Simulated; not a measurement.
A series of calculations on BH₃ and related structures

**1. Relaxation**

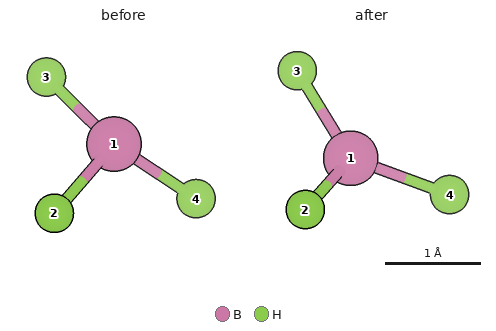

The structure of BH3 before (left) and after (right) a relaxation, at one scale.

The picture is a ball-and-stick view, seen from a free direction.

The calculation used RKS PBE0-D4/def2-TZVP. (force threshold 0.005 eV/Å; at most 200 steps)

What changed between the two?

B1 moves most after the best rigid fit: 0.24 Å. Largest moves by element: B 0.24 Å, H 0.08 Å. Near-neighbour distances that change, for instance: B1–H2 1.220 → 1.193 Å, B1–H3 1.213 → 1.193 Å. Bond angles that change, for instance: H2–B1–H3 113.1° → 120.0°, H2–B1–H4 113.6° → 120.0°. After 5 geometry steps the energy has fallen by 13.1 kcal/mol. Largest force component: 3.4 eV/Å at the start, 0.00017 eV/Å at the end.

**2. Relaxation**

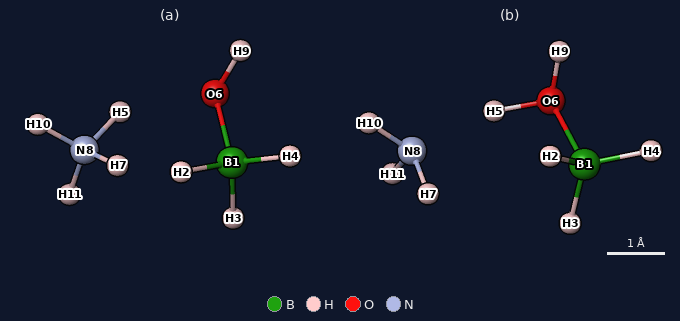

The structure of BNH8O (started from a transition state, displaced along its imaginary mode) before (left) and after (right) a relaxation, at one scale.

The picture is a ball-and-stick view, seen at a tilt.

Level of theory: RKS PBE0-D4/def2-TZVP. Settings: force threshold 0.005 eV/Å; at most 200 steps.

Question: Summarise the run.

Answer: The energy falls by 101.4 kJ/mol in 21 accepted moves (25 points after the start). The largest force component goes from 5.9 to 0.002 eV/Å. The line search rejected the trial steps at points 6, 9, 12, 24 of the run, counted from 0. H7 moves most after the best rigid fit: 0.75 Å. Largest moves by element: H 0.75 Å, B 0.27 Å, N 0.25 Å, O 0.15 Å. Among the contacts that change: H5–O6 1.734 → 1.023 Å, H5–N8 1.051 → 1.617 Å, B1–O6 1.525 → 1.621 Å, H7–N8 0.923 → 1.016 Å. New bonds form: H5–O6 (1.73 → 1.02 Å). Bonds break: H5–N8 (1.05 → 1.62 Å). Among the angles between lasting bonds that change: H4–B1–O6 113.1° → 105.5°, H2–B1–H4 106.0° → 113.6°, H2–B1–H3 107.8° → 113.1°. Among other motions, groups turn about B1–O6 by about 35°. The run took of the order of 90 core-seconds on a shared host.

**3. Reaction**

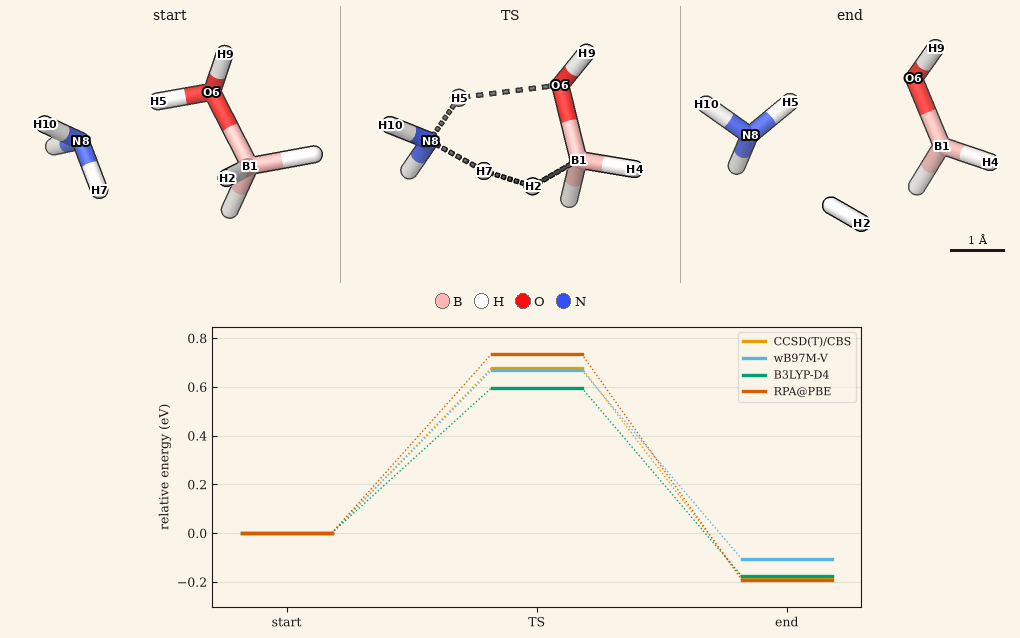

A reaction step of BNH$_{8}$O, with its energy diagram. Style: stick. Shown face on. Dashed sticks mark bonds that form or break.

Stationary points at PBE0-D4/def2-TZVP, single-point energies with CCSD(T)/CBS, wB97M-V, B3LYP-D4, RPA@PBE (def2-TZVPP where no basis is named). The energies are electronic, without zero-point or thermal terms, and both ends are the minima reached downhill from the saddle, with any fragments still in contact. CCSD(T)/CBS stands for a frozen-core estimate: MP2 correlation extrapolated from def2-TZVPP and def2-QZVPP, CCSD(T) minus MP2 from the smaller set.

Describe the step and its energetics.

Counted by bonded pieces, the start holds BH₅O + NH₃ and the end holds BH₃O + H₂ + NH₃. From the start over the saddle to the end, bonds form: H–H (2.64 → 1.04 → 0.75 Å), H–N (1.62 → 1.03 → 1.01 Å). Bonds break: B–H (1.22 → 1.35 → 3.08 Å), H–O (1.02 → 1.90 → 2.34 Å), H–N (1.02 → 1.28 → 2.57 Å). Bonds that stay but change much: B–O (1.62 → 1.46 → 1.35 Å). The saddle has one imaginary mode, 676i cm⁻¹. With CCSD(T)/CBS the barrier is 0.68 eV from the start and 0.86 eV from the end, and the end lies 0.18 eV below the start.

```csv
level,barrier from the start (eV),barrier from the end (eV),the end less the start (eV)
CCSD(T)/CBS,0.68,0.86,−0.18
wB97M-V,0.67,0.78,−0.11
B3LYP-D4,0.60,0.77,−0.18
RPA@PBE,0.74,0.93,−0.19
```

Against CCSD(T)/CBS, wB97M-V comes closest on the barrier from the start (−0.01 eV) and B3LYP-D4 misses most (−0.08 eV).
